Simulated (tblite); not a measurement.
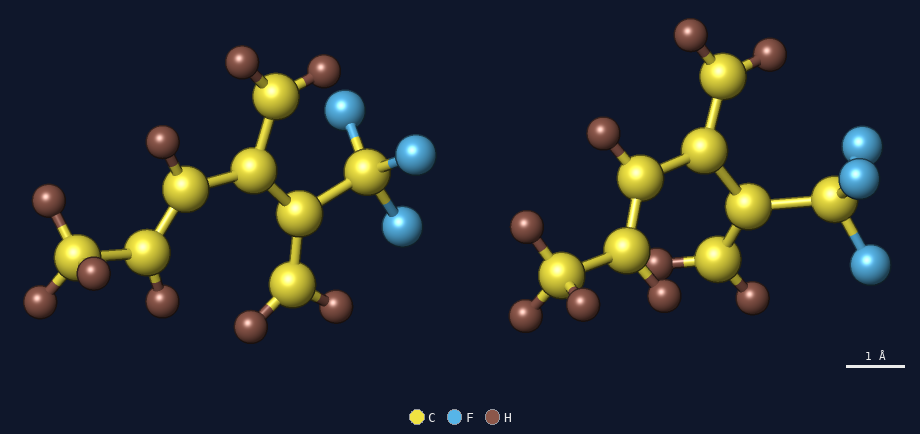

Two geometries of C8H9F3, drawn at one scale. One is the start of a relaxation, the other its converged end. The picture is a ball-and-stick view, seen at a tilt.

All numbers below come from GFN2-xTB geometry optimisation, gas phase in tblite. 

Which of the two is the end point?

Answer. The right one is the relaxed one. The largest move after the best rigid fit is that of an H atom, 1.65 Å. Largest moves by element: H 1.65 Å, F 1.32 Å, C 0.88 Å. Some distances before and after: C–F 1.404 → 1.343 Å, C–C 1.418 → 1.477 Å, C–F 1.384 → 1.341 Å, C–H 1.118 → 1.077 Å. Bond angles that change, for instance: C–C–C 132.7° → 118.8°, C–C–C 110.6° → 121.0°, C–C–H 129.9° → 120.7°. Groups turn about C–C by about 45°, C–C by about 35°, C–C by about 25°. The energy falls by 1.255 eV in 191 geometry steps. Cost: 1.4 s on 2 threads of Intel(R) Xeon(R) Platinum 8488C, with other jobs on the host.
